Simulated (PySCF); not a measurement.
# C5H11FN+: a tour of settings

Which settings matter for C5H11FN+ (`C[N+]1(C)CC(F)C1`)?

The runs use PySCF 2.14.0, with density-fitted response routines of our own; the level of theory stands in each step. All values are computed, except where a source is named. Atoms count from 0, in the outputs and in this text.

## Step 1: Starting geometry

18 atoms, charge 1, multiplicity 1; geometry from: GFN2-xTB.

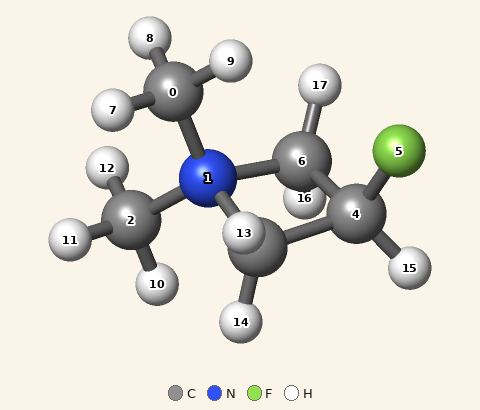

As it starts; carbon grey, nitrogen blue, fluorine green, hydrogen white, atoms numbered; sticks join atoms by distance.

## Step 2: Indirect couplings: LC-wPBE/pcSseg-0

The job: settings as JSON, then the geometry in Å.

```
{"job": {"kind": "j", "xc": "LC-wPBE", "basis": "pcSseg-0"}, "charge": 1, "multiplicity": 1}
C     -1.087060     0.077222     1.181439
N     -0.337960    -0.022195    -0.078216
C     -1.253402    -0.178150    -1.209921
C      0.768156    -1.030414    -0.001018
C      1.801435     0.093499     0.159208
F      2.185518     0.244383     1.453977
C      0.678762     1.069266    -0.220013
H     -1.679770    -0.823913     1.331207
H     -1.754094     0.937411     1.148689
H     -0.399759     0.192969     2.018472
H     -0.695315    -0.251781    -2.141790
H     -1.848525    -1.081634    -1.083498
H     -1.922056     0.679942    -1.266889
H      0.686282    -1.710208     0.846372
H      0.870219    -1.595749    -0.924922
H      2.703229     0.067269    -0.453021
H      0.742239     1.438576    -1.241319
H      0.533341     1.899824     0.469586
```

Method: LC-wPBE/pcSseg-0 indirect spin-spin coupling, non-relativistic, gas phase.

Launch:

```console
$ OMP_NUM_THREADS=1 python probes_run.py task.json out
```

One launch serves the whole session: the jobs run in the order shown.

What it wrote:

```text
coarse grid: 14400 points
cycle   1  E = -350.3991902619  dE =  1.707e+00  |g| = 7.317e-01  |ddm| = 3.864e+00
cycle   2  E = -350.4382078395  dE = -3.902e-02  |g| = 7.558e-01  |ddm| = 1.856e+00
cycle   3  E = -350.5348989156  dE = -9.669e-02  |g| = 5.995e-02  |ddm| = 6.735e-01
cycle   4  E = -350.5356529246  dE = -7.540e-04  |g| = 2.784e-02  |ddm| = 8.567e-02
cycle   5  E = -350.5358191498  dE = -1.662e-04  |g| = 4.923e-03  |ddm| = 4.030e-02
cycle   6  E = -350.5358238898  dE = -4.740e-06  |g| = 2.162e-03  |ddm| = 5.924e-03
final grid: 137728 points
cycle   7  E = -350.4735770036  dE = -4.473e-05  |g| = 5.358e-03  |ddm| = 3.263e-02
cycle   8  E = -350.4735787293  dE = -1.726e-06  |g| = 4.993e-03  |ddm| = 9.548e-03
cycle   9  E = -350.4735831438  dE = -4.414e-06  |g| = 5.115e-04  |ddm| = 3.864e-03
cycle  10  E = -350.4735832021  dE = -5.839e-08  |g| = 1.933e-04  |ddm| = 7.289e-04
cycle  11  E = -350.4735832133  dE = -1.115e-08  |g| = 2.399e-05  |ddm| = 3.682e-04
cycle  12  E = -350.4735832134  dE = -1.478e-10  |g| = 1.177e-05  |ddm| = 4.307e-05
converged SCF energy = -350.4735832134

Indirect spin-spin couplings (Hz)
  i      j    bonds     total        FC       PSO       DSO        SD
  0 C    1 N    1    -14.632   -13.464    -0.266    -0.125    -0.777
  0 C    2 C    2      0.086     0.235    -0.152     0.003         -
  0 C    3 C    2     -1.135    -1.044    -0.110     0.019         -
  0 C    4 C    3      0.442     0.461    -0.003    -0.016         -
  0 C    5 F    4      1.977     2.197    -0.168     0.030    -0.082
  0 C    6 C    2     -1.147    -1.056    -0.110     0.019         -
  0 C    7 H    1    144.917   143.403     0.613     0.901         -
  0 C    8 H    1    144.951   143.438     0.613     0.900         -
  0 C    9 H    1    145.935   144.435     0.544     0.956         -
  0 C   10 H    3      6.485     6.828     0.166    -0.509         -
  0 C   11 H    3      1.848     1.843    -0.037     0.043         -
  0 C   12 H    3      1.846     1.840    -0.037     0.042         -
  0 C   13 H    3      4.366     4.198    -0.057     0.225         -
  0 C   14 H    3      3.152     3.423     0.153    -0.424         -
  0 C   15 H    4     -0.290    -0.036     0.195    -0.449         -
  0 C   16 H    3      3.155     3.426     0.154    -0.425         -
  0 C   17 H    3      4.366     4.199    -0.057     0.225         -
  1 N    2 C    1    -16.012   -14.904    -0.225    -0.122    -0.761
  1 N    3 C    1    -13.267   -10.826    -1.235    -0.135    -1.071
  1 N    4 C    2      2.184     2.090     0.093    -0.049     0.051
  1 N    5 F    3      2.257     1.915     0.125     0.016     0.203
  1 N    6 C    1    -13.294   -10.854    -1.234    -0.135    -1.070
  1 N    7 H    2      1.576     1.692    -0.094    -0.031     0.008
  1 N    8 H    2      1.572     1.687    -0.094    -0.030     0.008
  1 N    9 H    2      1.305     1.372    -0.039    -0.041     0.013
  1 N   10 H    2      1.293     1.368    -0.058    -0.024     0.007
  1 N   11 H    2      1.731     1.844    -0.094    -0.026     0.006
  1 N   12 H    2      1.728     1.842    -0.094    -0.026     0.007
  1 N   13 H    2      1.307     1.552    -0.217    -0.021    -0.007
  1 N   14 H    2      1.087     1.336    -0.226    -0.025     0.003
  1 N   15 H    3     -5.571    -5.719    -0.028     0.140     0.036
  1 N   16 H    2      1.079     1.328    -0.226    -0.025     0.003
  1 N   17 H    2      1.300     1.546    -0.217    -0.021    -0.007
  2 C    3 C    2     -1.114    -0.984    -0.137     0.007         -
  2 C    4 C    3      5.298     5.367    -0.017    -0.052         -
  2 C    5 F    4      4.562     4.666     0.264    -0.324    -0.045
  2 C    6 C    2     -1.114    -0.984    -0.137     0.007         -
  2 C    7 H    3      1.895     1.884    -0.026     0.036         -
  2 C    8 H    3      1.889     1.879    -0.025     0.036         -
  2 C    9 H    3      7.046     7.374     0.173    -0.501         -
  2 C   10 H    1    144.662   143.111     0.663     0.887         -
  2 C   11 H    1    144.952   143.437     0.648     0.867         -
  2 C   12 H    1    144.969   143.454     0.648     0.867         -
  2 C   13 H    3      0.636     0.830     0.103    -0.297         -
  2 C   14 H    3      4.119     3.992    -0.058     0.185         -
  2 C   15 H    4      0.271     0.424     0.110    -0.263         -
  2 C   16 H    3      4.133     4.006    -0.058     0.185         -
  2 C   17 H    3      0.634     0.828     0.103    -0.297         -
  3 C    4 C    1     67.909    67.176     0.421     0.312         -
  3 C    5 F    2     66.539    58.010     5.452     0.061     3.017
  3 C    6 C    2    -14.704   -14.614    -0.169     0.079         -
  3 C    7 H    3      2.491     2.479    -0.029     0.040         -
  3 C    8 H    3      7.754     8.042     0.178    -0.467         -
  3 C    9 H    3      1.844     1.799    -0.119     0.165         -
  3 C   10 H    3      2.046     1.981    -0.046     0.111         -
  3 C   11 H    3      2.019     2.018    -0.028     0.028         -
  3 C   12 H    3      7.683     7.969     0.176    -0.462         -
  3 C   13 H    1    159.533   158.227     0.169     1.137         -
  3 C   14 H    1    151.623   150.230     0.286     1.107         -
  3 C   15 H    2     -1.550    -1.557     0.113    -0.106         -
  3 C   16 H    3      1.013     1.237    -0.016    -0.208         -
  3 C   17 H    3      3.016     3.361     0.082    -0.427         -
  4 C    5 F    1   -345.689  -391.135    24.357     1.109    19.980
  4 C    6 C    1     67.928    67.195     0.421     0.312         -
  4 C    7 H    4     -0.590    -0.392     0.095    -0.292         -
  4 C    8 H    4     -0.589    -0.392     0.095    -0.292         -
  4 C    9 H    4     -0.289    -0.338    -0.117     0.166         -
  4 C   11 H    4     -0.410    -0.229     0.127    -0.308         -
  4 C   12 H    4     -0.414    -0.234     0.127    -0.307         -
  4 C   13 H    2     -8.241    -8.491     0.254    -0.004         -
  4 C   14 H    2     -4.722    -4.912     0.144     0.046         -
  4 C   15 H    1    183.593   182.269     0.022     1.303         -
  4 C   16 H    2     -4.757    -4.947     0.143     0.047         -
  4 C   17 H    2     -8.260    -8.511     0.254    -0.003         -
  5 F    6 C    2     66.403    57.867     5.457     0.060     3.019
  5 F    7 H    5     -0.230    -0.031     0.633    -0.713    -0.119
  5 F    8 H    5     -0.231    -0.032     0.632    -0.712    -0.119
  5 F    9 H    5      1.278     0.704    -1.012     1.521     0.064
  5 F   13 H    3     15.772    13.754     1.819     0.507    -0.308
  5 F   14 H    3     15.774    15.713     1.948    -1.627    -0.260
  5 F   15 H    2     64.372    61.833     7.242    -0.730    -3.973
  5 F   16 H    3     15.755    15.695     1.947    -1.627    -0.259
  5 F   17 H    3     15.745    13.724     1.823     0.506    -0.309
  6 C    7 H    3      7.763     8.052     0.178    -0.467         -
  6 C    8 H    3      2.496     2.485    -0.029     0.041         -
  6 C    9 H    3      1.840     1.796    -0.119     0.164         -
  6 C   10 H    3      2.044     1.979    -0.046     0.112         -
  6 C   11 H    3      7.693     7.979     0.176    -0.462         -
  6 C   12 H    3      2.031     2.030    -0.028     0.029         -
  6 C   13 H    3      3.009     3.355     0.082    -0.427         -
  6 C   14 H    3      1.015     1.238    -0.016    -0.208         -
  6 C   15 H    2     -1.509    -1.516     0.113    -0.107         -
  6 C   16 H    1    151.606   150.210     0.288     1.108         -
  6 C   17 H    1    159.513   158.205     0.171     1.138         -
  7 H    8 H    2    -14.623   -13.376     0.854    -2.101         -
  7 H    9 H    2    -14.529   -13.367     0.783    -1.945         -
  7 H   10 H    4     -0.999     0.020     0.619    -1.638         -
  7 H   11 H    4      0.510    -0.299    -0.786     1.595         -
  7 H   12 H    4     -0.568    -0.156     0.112    -0.524         -
  7 H   13 H    4      0.357    -0.301    -0.616     1.273         -
  7 H   14 H    4     -0.767    -0.205     0.308    -0.870         -
  7 H   15 H    5     -0.958     0.009     0.708    -1.676         -
  7 H   17 H    4     -0.729     0.231     0.660    -1.620         -
  8 H    9 H    2    -14.525   -13.364     0.783    -1.944         -
  8 H   10 H    4     -0.999     0.020     0.619    -1.639         -
  8 H   11 H    4     -0.566    -0.155     0.111    -0.523         -
  8 H   12 H    4      0.507    -0.300    -0.785     1.593         -
  8 H   13 H    4     -0.728     0.231     0.660    -1.619         -
  8 H   15 H    5     -0.958     0.009     0.709    -1.676         -
  8 H   16 H    4     -0.768    -0.205     0.309    -0.872         -
  8 H   17 H    4      0.356    -0.301    -0.616     1.273         -
  9 H   10 H    4      1.137     2.334     0.821    -2.018         -
  9 H   11 H    4     -0.972     0.012     0.606    -1.590         -
  9 H   12 H    4     -0.972     0.011     0.606    -1.590         -
  9 H   13 H    4      0.557    -0.250    -0.709     1.516         -
  9 H   14 H    4     -1.121    -0.057     0.685    -1.750         -
  9 H   15 H    5     -0.892     0.065     0.584    -1.540         -
  9 H   16 H    4     -1.123    -0.058     0.686    -1.751         -
  9 H   17 H    4      0.554    -0.250    -0.707     1.511         -
 10 H   11 H    2    -14.576   -13.289     0.836    -2.123         -
 10 H   12 H    2    -14.580   -13.294     0.836    -2.122         -
 10 H   13 H    4     -1.000    -0.145     0.551    -1.406         -
 10 H   14 H    4      0.579    -0.399    -0.864     1.842         -
 10 H   16 H    4      0.580    -0.399    -0.865     1.843         -
 10 H   17 H    4     -1.001    -0.146     0.551    -1.406         -
 11 H   12 H    2    -15.046   -13.756     0.875    -2.165         -
 11 H   13 H    4     -0.304    -0.147    -0.009    -0.148         -
 11 H   15 H    5     -0.690     0.014     0.569    -1.274         -
 11 H   16 H    4     -0.851     0.100     0.637    -1.588         -
 11 H   17 H    4     -0.977     0.091     0.756    -1.824         -
 12 H   13 H    4     -0.977     0.091     0.756    -1.824         -
 12 H   14 H    4     -0.855     0.095     0.637    -1.587         -
 12 H   15 H    5     -0.690     0.014     0.569    -1.274         -
 12 H   17 H    4     -0.303    -0.148    -0.010    -0.145         -
 13 H   14 H    2    -14.421   -13.458     0.821    -1.785         -
 13 H   15 H    3      0.055     1.105     0.720    -1.770         -
 13 H   16 H    4     -2.021    -0.627     0.951    -2.345         -
 13 H   17 H    4      1.305     2.292     0.687    -1.674         -
 14 H   15 H    3      4.327     4.155    -0.062     0.234         -
 14 H   16 H    4      0.167     0.405     0.060    -0.298         -
 14 H   17 H    4     -2.022    -0.628     0.951    -2.346         -
 15 H   16 H    3      4.329     4.157    -0.063     0.235         -
 15 H   17 H    3      0.055     1.105     0.720    -1.771         -
 16 H   17 H    2    -14.421   -13.458     0.822    -1.785         -
```

Run time: 2.2 min. Hardware: 1 thread of Intel Xeon at 2.50GHz, shared host.

This basis has no tight s functions, so the Fermi-contact terms are rough.

Couplings of 1 Hz or more, nine at most for each number of bonds, with means over like pairs (isotopes 13C, 19F, 1H, 15N):

| pair | bonds | J (Hz) | Fermi contact (Hz) | dihedral (°) |
| --- | --- | --- | --- | --- |
| C4–F5 | 1 | -345.7 | -391.1 | – |
| C4–H15 | 1 | 183.6 | 182.3 | – |
| C3–H13 | 1 | 159.5 | 158.2 | – |
| C3–H14 | 1 | 151.6 | 150.2 | – |
| C0–H7 | 1 | 145.3 | 143.8 | – |
| C2–H10 | 1 | 144.9 | 143.3 | – |
| C3–C4 | 1 | 67.9 | 67.2 | – |
| N1–C2 | 1 | -16.0 | -14.9 | – |
| C0–N1 | 1 | -14.6 | -13.5 | – |
| C3–F5 | 2 | 66.5 | 57.9 | – |
| F5–H15 | 2 | 64.4 | 61.8 | – |
| H10–H11 | 2 | -14.7 | -13.4 | – |
| C3–C6 | 2 | -14.7 | -14.6 | – |
| H7–H8 | 2 | -14.6 | -13.4 | – |
| H13–H14 | 2 | -14.4 | -13.5 | – |
| C4–H13 | 2 | -8.3 | -8.5 | – |
| C4–H14 | 2 | -4.7 | -4.9 | – |
| N1–C4 | 2 | 2.2 | 2.1 | – |
| F5–H14 | 3 | 15.8 | 15.7 | -144 |
| F5–H13 | 3 | 15.8 | 13.7 | -16 |
| N1–H15 | 3 | -5.6 | -5.7 | – |
| C2–C4 | 3 | 5.3 | 5.4 | – |
| C0–H13 | 3 | 4.4 | 4.2 | 16 |
| H14–H15 | 3 | 4.3 | 4.2 | -18 |
| C2–H14 | 3 | 4.1 | 4.0 | 13 |
| C3–H7 | 3 | 4.0 | 4.1 | – |
| C3–H10 | 3 | 3.9 | 4.0 | – |
| C2–F5 | 4 | 4.6 | 4.7 | – |
| H13–H16 | 4 | -2.0 | -0.6 | – |
| C0–F5 | 4 | 2.0 | 2.2 | – |
| H13–H17 | 4 | 1.3 | 2.3 | – |

The spin-dipole term was solved for some atoms only; pairs without it lack that part.

Quadrupole couplings from the field gradients of the same density:

| atom | isotope | eQq/h (MHz) | η |
| --- | --- | --- | --- |
| N1 | 14N | 0.443 | 0.60 |

(Continued in part 2 of 3.)
